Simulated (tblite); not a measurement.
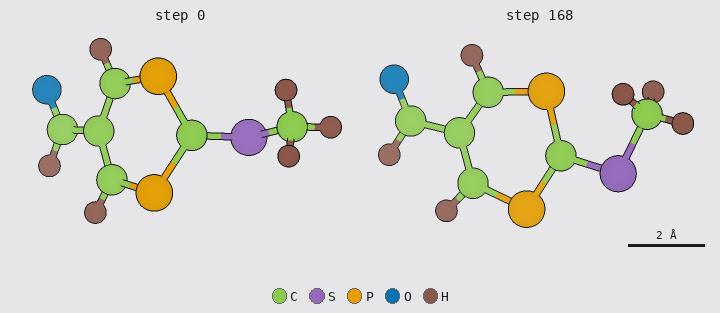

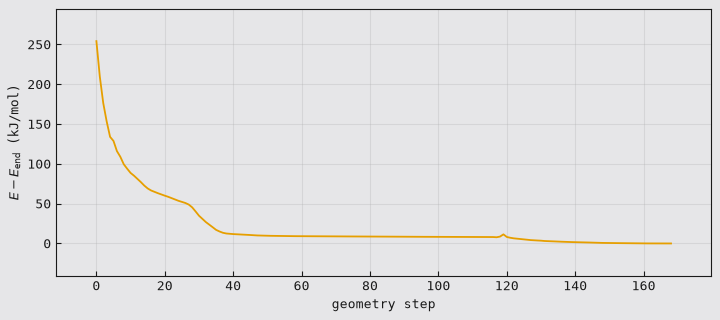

First and last geometry of a relaxation of C$_{6}$H$_{6}$OP$_{2}$S, with the history of the run. Style: ball-and-stick. Shown at a tilt.

These are results of GFN2-xTB geometry optimisation, gas phase in tblite 0.8.0, not measurements. 

What do the curves and the structures tell?

Answer. It converged. An H atom moves most after the best rigid fit: 1.79 Å. By element the largest moves are H 1.79 Å, S 1.55 Å, P 1.27 Å, O 0.84 Å, C 0.75 Å. Near-neighbour distances that change, for instance: C–P 1.855 → 1.723 Å, C–P 1.832 → 1.761 Å, C–C 1.418 → 1.389 Å, C–O 1.232 → 1.204 Å. Among the angles between lasting bonds that change: P–C–P 116.1° → 130.6°, S–C–P 119.2° → 110.5°, C–P–C 95.9° → 102.8°. Among other motions, torsion angles change about C–S by about 80°, C–P by about 75°, C–P by about 75°. Over 168 geometry steps the energy falls by 254.2 kJ/mol.

```tsv
step	E − E(0), kJ/mol
0	0.00
1	-44.62
2	-77.74
3	-100.80
4	-120.24
5	-125.43
6	-138.18
7	-145.32
8	-154.69
9	-160.32
10	-165.61
18	-191.08
27	-205.33
35	-237.15
43	-243.09
52	-244.68
60	-245.10
68	-245.37
77	-245.44
85	-245.60
93	-245.80
101	-245.88
110	-245.93
118	-245.59
126	-249.59
135	-251.89
143	-252.90
151	-253.69
160	-254.12
168	-254.21
```

The GFN2-xTB geometry optimisation behind this (16 atoms in its input) took 1.8 s of wall time on one thread of Arm Neoverse V1, with a peak memory of 0.18 GiB. The host was shared with other jobs.
